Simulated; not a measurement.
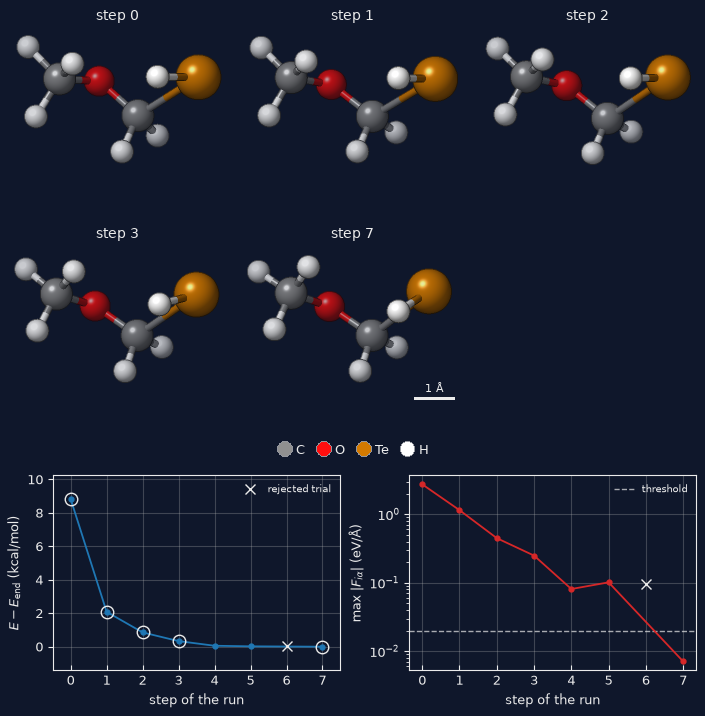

Frames of a relaxation of C$_{2}$H$_{6}$OTe, marked on the history of the run. Style: ball-and-stick. Shown from a free direction.

The run was meant to prepare an end point of a later path (hydrogen shift) calculation, from a guessed geometry; whether the relaxed structure still is that end point isn't judged here.

Theory: RKS PBE-D4/def2-SVP.

Input
```yaml
crystal:
  periodic: [false, false, false]
  atoms:
    - { symbol: C, position_ang: [-0.8175, 0.923, 0.2076] }
    - { symbol: O, position_ang: [-0.8782, -0.4079, 0.5154] }
    - { symbol: C, position_ang: [0.4071, -0.9202, 0.4638] }
    - { symbol: Te, position_ang: [0.9685, -1.6664, -1.487] }
    - { symbol: H, position_ang: [-0.4135, 1.1448, -0.8215] }
    - { symbol: H, position_ang: [-1.9143, 1.3452, 0.1606] }
    - { symbol: H, position_ang: [-0.3066, 1.5568, 0.9805] }
    - { symbol: H, position_ang: [1.2573, -0.1767, 0.7977] }
    - { symbol: H, position_ang: [0.4962, -1.7661, 1.217] }
    - { symbol: H, position_ang: [1.2839, -0.0837, -2.0312] }
basis:
  gaussian: { orbitals: def2-SVP }
hamiltonian:
  xc: pbe
  dispersion: d4
relax:
  f_tol: 0.02
  max_steps: 50
```

Command:
```bash
dft run input.yaml --threads 2 --pin off --max-ram 3072MiB --backend cpu --events-out ev --progress --plain --runs-dir out
```

### Describe the path.

The largest move after the best rigid fit is that of H10, 0.47 Å. Largest moves by element: H 0.47 Å, O 0.23 Å, Te 0.18 Å, C 0.13 Å. Among the contacts that change: C3–Te4 2.163 → 2.257 Å, C1–H6 1.176 → 1.106 Å, C1–O2 1.367 → 1.413 Å, C3–H9 1.136 → 1.106 Å. Bond angles that change, for instance: H8–C3–H9 103.0° → 110.3°, C1–O2–C3 108.1° → 114.7°, H5–C1–H6 103.1° → 109.2°. Among other motions, groups turn about O2–C3 by about 20°. Over 6 accepted moves (7 points after the start) the energy falls by 8.83 kcal/mol. Largest force component: 2.7 eV/Å at the start, 0.0071 eV/Å at the end. The line search rejected the trial step at point 6 of the run, counted from 0. From step 0 to 1: H10 moves most (0.17 Å), energy −6.74 kcal/mol. From step 1 to 2: H7 moves most (0.08 Å), energy −1.23 kcal/mol. From step 2 to 3: H10 moves most (0.20 Å), energy −0.52 kcal/mol. From step 3 to 7: H10 moves most (0.21 Å), energy −0.33 kcal/mol.

The PBE-D4/def2-SVP relaxation behind this (10 atoms in its input) took 12 s (wall time) on 2 threads of Intel Xeon Platinum 8488C (Sapphire Rapids), with a peak memory of 0.15 GiB. The host was shared with other jobs. The program was a development build.
